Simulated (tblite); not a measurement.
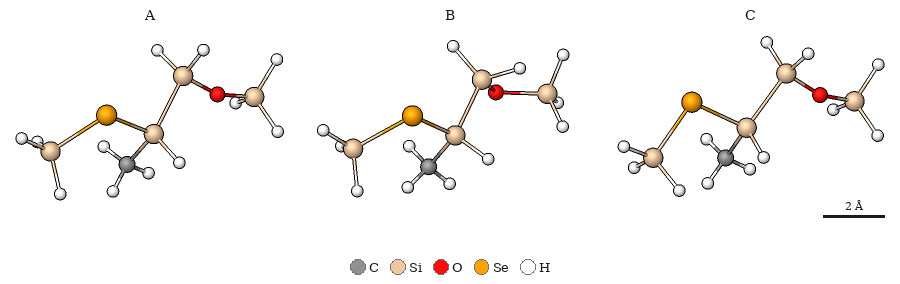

3 geometries from one relaxation of CH12OSeSi4, in shuffled order. A ball-and-stick model, seen at a tilt.

Theory: GFN2-xTB geometry optimisation, gas phase in tblite 0.8.0. 

**Order the frames from highest to lowest energy.**

B, A, C. They are steps 0, 87, 212, at +94.7 kJ/mol, +2.08 kJ/mol relative to the last. The O atom moves most after the best rigid fit: 1.25 Å. Largest moves by element: O 1.25 Å, Se 0.96 Å, H 0.91 Å, C 0.40 Å, Si 0.39 Å. Some distances before and after: Si–Si 2.835 → 3.196 Å, O–Si 1.732 → 1.623 Å, Si–Si 2.233 → 2.312 Å, C–Si 1.854 → 1.911 Å. Among the angles between lasting bonds that change: Si–O–Si 110.6° → 160.5°, Si–Si–H 107.6° → 117.8°, Se–Si–H 110.3° → 102.5°. Among other motions, groups turn about O–Si by about 95°, O–Si by about 90°, Se–Si by about 45°. After 212 geometry steps the energy has fallen by 94.7 kJ/mol.

Run time: the GFN2-xTB geometry optimisation behind this (19 atoms in its input) took 2.1 s of wall time on one thread of Arm Neoverse V2, with a peak memory of 0.18 GiB. The host was shared with other jobs, which can slow a run.
